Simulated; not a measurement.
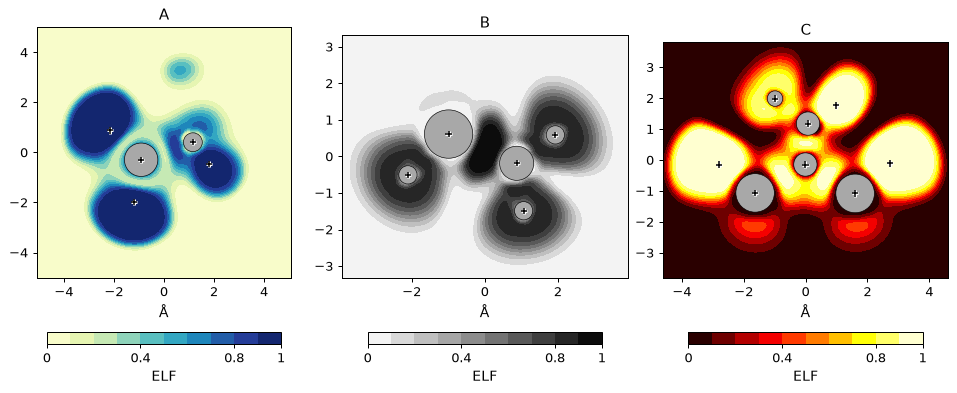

The electron localisation function of 3 systems, each on a plane through atoms (crosses mark nuclei in the plane; grey discs cover the cores).

Level of theory: RKS PBE0-D4/def2-TZVPP.

System 1: CH9InSi2 (SMILES [SiH3][SiH2][CH2][InH2]), the plane of atoms In4, C3 and H10. Geometry: PBE0-D4/def2-TZVP; core potentials replace the inner electrons of In.

| atom | x (Å) | y (Å) | z (Å) |
| --- | --- | --- | --- |
| Si | -1.8416 | -0.3032 | 0.1221 |
| Si | 0.2103 | -1.4297 | 0.0535 |
| C | 1.4645 | -0.1299 | 0.4944 |
| In | 0.9065 | 1.7206 | -0.5184 |
| H | -1.5276 | 1.0414 | -0.5004 |
| H | -2.3082 | 0.0042 | 1.5009 |
| H | -2.9671 | -0.8736 | -0.6625 |
| H | 0.1952 | -2.6450 | 0.9188 |
| H | 0.4035 | -1.8766 | -1.3553 |
| H | 1.4788 | 0.0603 | 1.5698 |
| H | 2.4664 | -0.4353 | 0.1809 |
| H | 0.9557 | 1.7535 | -2.2421 |
| H | 0.5638 | 3.1132 | 0.4383 |

System 2: BF5Si, the plane of atoms F1, B2 and F3. Geometry: PBE0-D4/def2-TZVP.

```xyz
7

F     1.4693   -1.4610    0.7761
B     0.2422   -1.0676    0.5283
F    -0.7421   -1.8623    0.8801
Si   -0.1418    0.7094   -0.3696
F    -0.9238    0.4947   -1.7220
F    -1.0270    1.6256    0.5597
F     1.1845    1.4932   -0.6982
```

System 3: C2H7FSi2 (SMILES FC=C([SiH3])[SiH3]), the plane of atoms F1, C2 and C3. Geometry: PBE0-D4/def2-TZVP.

```yaml
atoms:
  - { symbol: F, position_ang: [2.0057, 0.7444, 1.5351] }
  - { symbol: C, position_ang: [0.6875, 0.6691, 1.3199] }
  - { symbol: C, position_ang: [0.1526, 0.1169, 0.2400] }
  - { symbol: Si, position_ang: [-1.7046, 0.1169, 0.1412] }
  - { symbol: Si, position_ang: [1.1711, -0.6340, -1.1317] }
  - { symbol: H, position_ang: [0.1454, 1.1198, 2.1481] }
  - { symbol: H, position_ang: [-2.2168, -1.2749, 0.0384] }
  - { symbol: H, position_ang: [-2.1596, 0.8622, -1.0618] }
  - { symbol: H, position_ang: [-2.2610, 0.7600, 1.3619] }
  - { symbol: H, position_ang: [0.8233, -2.0747, -1.2515] }
  - { symbol: H, position_ang: [0.8065, 0.0309, -2.4107] }
  - { symbol: H, position_ang: [2.6269, -0.4920, -0.8949] }
```

Which map belongs to which system?

Panel A is system 1, CH9InSi2: the plane holds C, In and H. C–In (2.18 Å): the ELF peaks at about 0.90 in the valence shell of C, 0.7 Å from its nucleus, and drops to about 0.20 between the two atoms. Panel B is system 2, BF5Si: the plane holds F, B and Si. B–F (1.31 Å): the ELF peaks at about 0.85 between the atoms: a shared but strongly polarised pair. Panel C is system 3, C2H7FSi2: the plane holds F, C, Si and H. C–C (1.33 Å): the ELF peaks at about 0.90 between the atoms; a short, multiple covalent bond.

Run times: 3 timed runs behind this (PBE0-D4/def2-TZVPP single point; inputs of 7 to 13 atoms) needed 1.6 to 4.9 s of wall time each, on 4 threads of Arm Neoverse V1 or Intel Xeon 6975P-C. Launch command: `dft run in.yaml --threads 4 --pin off --events-out ev --progress --plain --max-ram 10444MiB`. The hosts were shared, and the program was a development build.
